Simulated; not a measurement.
# W(110) + 1 layer Ta(110) / 4.0 Å vacuum / W(110): current against voltage, part 2 of 2

How does W(110) + 1 layer Ta(110) / 4.0 Å vacuum / W(110) conduct as the bias rises, and where does the voltage fall?

unnamed code; plane-wave DFT, PBE, PAW files; density and current solved under bias between two reservoirs (Landauer), atoms on ideal sites.

So far: Set-up; Current against voltage.

**2. Current against voltage (continued)**

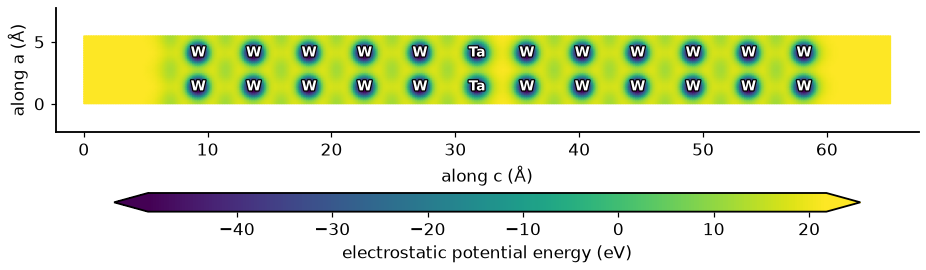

Electrostatic potential energy in the ca plane at fractional y = 0.500, with atoms of W and Ta within 0.2 Å of it. With pseudopotentials it is smooth inside the atoms' cores, unlike the true potential.

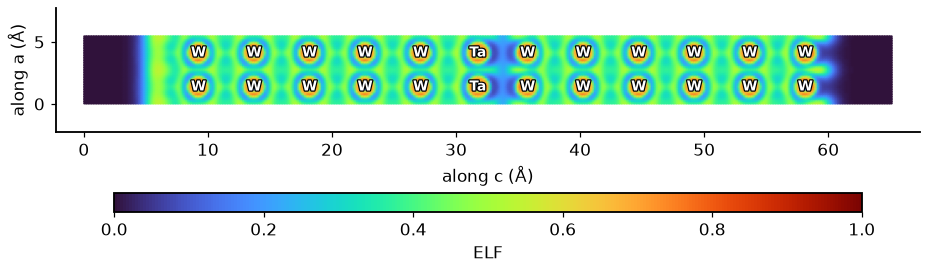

ELF in the ca plane at fractional y = 0.500, with atoms of W and Ta within 0.2 Å of it. It is the smooth field of the valence electrons, not physical close to the nuclei.

The biased cycles converged, and the potential of a lead differs from one period to the next by at most 129 meV, more than the few hundredths of an eV wanted.

By hand: at 1 V the transmission averages 0.0724 per spin between −V/2 and V/2, so I ≈ G0 T V = 7.748×10⁻⁵ S × 0.0724 × 1 V = 5.6e-6 A, against 5.7e-6 A from the program's sum.

**3. Differences of the sweep**

This step: plane-wave DFT, PBE, PAW files; density and current solved under bias between two reservoirs (Landauer), differences of the sweep.

Table of dI/dV by differences by bias:

```tsv
bias (V)	dI/dV by differences (G0 a cell)
-0.750	0.0849
-0.250	0.0887
0.250	0.0818
0.750	0.0647
```

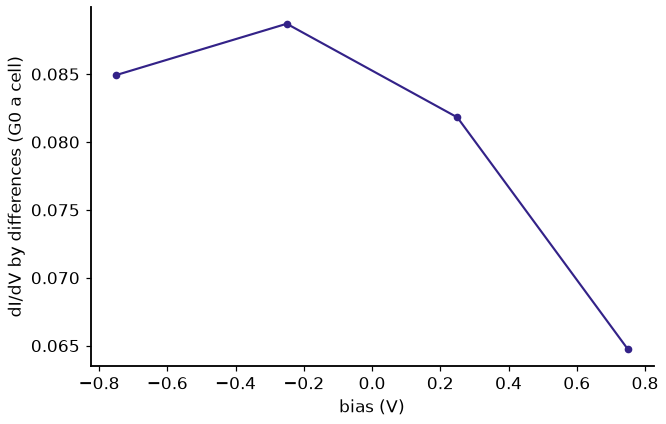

dI/dV by differences, plotted against bias.

Rectification, by row:

```tsv
|V| (V)	I(+V) / |I(-V)|
0.5	0.9222
1	0.8439
```

**4. The same junction, with changed settings**

A repeat with a deliberate mistake in the input, to see how the program answers it.

This step: plane-wave DFT, PBE, PAW files; density and current solved under bias between two reservoirs (Landauer), atoms on ideal sites; changed: output.current_voltage.n_extra_bands = 1.

input.yaml reads:

```yaml
crystal:
  lattice:
    - [1.5824, -2.2378515411, 0.0]
    - [1.5824, 2.2378515411, 0.0]
    - [0.0, 0.0, 65.1474514739]
  atoms:
    - { symbol: W, position: [0.0, 0.0, 0.1074485623] }
    - { symbol: W, position: [0.5, 0.5, 0.1417991239] }
    - { symbol: W, position: [0.0, 0.0, 0.1761496854] }
    - { symbol: W, position: [0.5, 0.5, 0.2105002469] }
    - { symbol: W, position: [0.0, 0.0, 0.2448508085] }
    - { symbol: W, position: [0.5, 0.5, 0.27920137] }
    - { symbol: W, position: [0.0, 0.0, 0.3135519316] }
    - { symbol: W, position: [0.5, 0.5, 0.3479024931] }
    - { symbol: W, position: [0.0, 0.0, 0.3822530547] }
    - { symbol: W, position: [0.5, 0.5, 0.4166036162] }
    - { symbol: W, position: [0.0, 0.0, 0.4509541777] }
    - { symbol: Ta, position: [0.5, 0.5, 0.4876466438] }
    - { symbol: W, position: [0.5, 0.5, 0.5490458223] }
    - { symbol: W, position: [0.0, 0.0, 0.5833963838] }
    - { symbol: W, position: [0.5, 0.5, 0.6177469453] }
    - { symbol: W, position: [0.0, 0.0, 0.6520975069] }
    - { symbol: W, position: [0.5, 0.5, 0.6864480684] }
    - { symbol: W, position: [0.0, 0.0, 0.72079863] }
    - { symbol: W, position: [0.5, 0.5, 0.7551491915] }
    - { symbol: W, position: [0.0, 0.0, 0.7894997531] }
    - { symbol: W, position: [0.5, 0.5, 0.8238503146] }
    - { symbol: W, position: [0.0, 0.0, 0.8582008761] }
    - { symbol: W, position: [0.5, 0.5, 0.8925514377] }
kpoints:
  mp_grid: { grid: [7, 7, 1] }
hamiltonian:
  xc: pbe
scf:
  occupations: { method: fermi_dirac, width: 0.1 }
  max_iter: 80
output:
  current_voltage:
    leads: [[4, 6], [16, 18]]
    bias: [0.5, -0.5, 1.0, -1.0]
    kmesh: [16, 16]
    de: 0.036
    electrode_ends: [11, 12]
    n_extra_bands: 1
  write_potential: true
  write_density: true
  volumetric_format: npy
```

Run with:

```bash
> dft run input.yaml --threads 4 --pin off --max-ram 15360MiB --backend cpu --events-out ev --progress --plain --runs-dir out
```

Numbers of over 12 decimals in the logs are rounded to 6 here.

The program printed:

```text
Error: invalid value for `output.current_voltage.n_extra_bands`: gives 162 bands, and more than the SCF's 193 are needed: raise it to 33 or more
```

Elapsed: 0.06 s, on 4 threads of Arm Neoverse V1, shared host; peak memory 0.083 GiB.

The program refused the input before any cycle.

The program's message: “Error: invalid value for `output.current_voltage.n_extra_bands`: gives 162 bands, and more than the SCF's 193 are needed: raise it to 33 or more”

The change that led to it: output.current_voltage.n_extra_bands = 1.

**5. Summary of results**

```json
{"conductance at 0 V": "1.2e14 S/m²", "current density at -1 V": "-9.50e13 A/m²", "current density at -0.5 V": "-4.85e13 A/m²", "current density at 0.5 V": "4.47e13 A/m²", "current density at 1 V": "8.02e13 A/m²", "voltage drop at 1 V": "0.887 V"}
```

What this shows: The junction passes 8.0e13 A/m² at 1 V and has a conductance of 1.2e14 S/m² at 0 V. With 0.11 G0 per surface cell the junction lies between tunnelling and contact. 88.7 % of the bias falls between the cuts in the two leads at 1 V, the rest at the reservoirs. From 0.5 to 1 V in size, I/V changes by a factor of 0.90 on the positive branch (near linear) and 0.98 on the negative one (near linear). The conductance at 0 V is 1.3 times I/V at 0.5 V: the 0 V transmission averaged over ±0.25 eV is 0.11; the step from there to 0.082 is the change of the transmission under bias. At ±1 V the current is 1.2 times larger when the upper lead has the higher Fermi level, and the half mesh gives the same sense (1.5). The leads' potential fails to repeat by up to 129 meV, more than the few hundredths of an eV wanted. On every other k-point the current differs by up to 23 % (at 0.5 V), so the mesh isn't converged. Spin-orbit coupling is left out, which matters for Ta and W. Ta(110) is compressed by 4.2 % in plane to fit W(110).

[Logs are printed without paths, hosts, clocks, repeated set-up lines and the standing remarks that a program may print on its own settings, such as how far it seeks lower states.]

[Hosts, paths, dates, database ids (printed as entryN), source tags and the programs' standing remarks are cut or masked in the printed files.]
